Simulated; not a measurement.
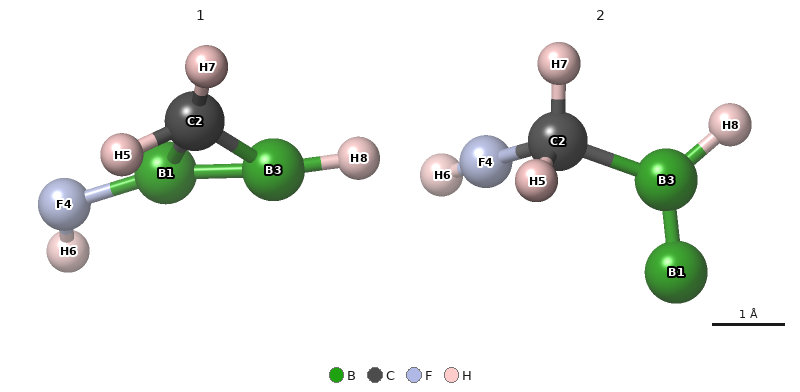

Two geometries of CH4B2F (charge +1), drawn at one scale. One is the start of a relaxation, the other its converged end. Style: ball-and-stick. Shown from a free direction.

All numbers below come from RKS PBE-D4/def2-SVP. Settings: force threshold 0.03 eV/Å; at most 250 steps.

Q: Which of the two is the end point?

A: Structure 1 is the relaxed one. After 28 accepted moves (30 points after the start) the energy has fallen by 7.595 eV. Largest force component: 11 eV/Å at the start, 0.021 eV/Å at the end. The line search rejected the trial steps at points 22, 27 of the run, counted from 0. The atom that moves furthest after the best rigid fit is B1 (2.11 Å). By element the largest moves are B 2.11 Å, H 1.21 Å, C 0.73 Å, F 0.73 Å. Near-neighbour distances that change, for instance: B1–F4 3.120 → 1.553 Å, C2–F4 1.437 → 2.755 Å, B1–H5 2.678 → 1.638 Å, B1–C2 2.494 → 1.493 Å. New bonds form: B1–C2 (2.49 → 1.49 Å), B1–F4 (3.12 → 1.55 Å). Bonds break: C2–F4 (1.44 → 2.75 Å). Bond angles that change, for instance: B1–B3–C2 115.8° → 57.2°, B1–B3–H8 123.8° → 163.4°, B3–C2–H5 105.0° → 124.6°.

Time and hardware: a run of the calculation behind this (8 atoms in its input) needed 38 s of wall time on 2 threads of Arm Neoverse V1. The command was `dft run in.yaml --threads 2 --pin off --events-out ev --progress --plain --max-ram 4352MiB`. The host was shared with other jobs. The program was a development build.
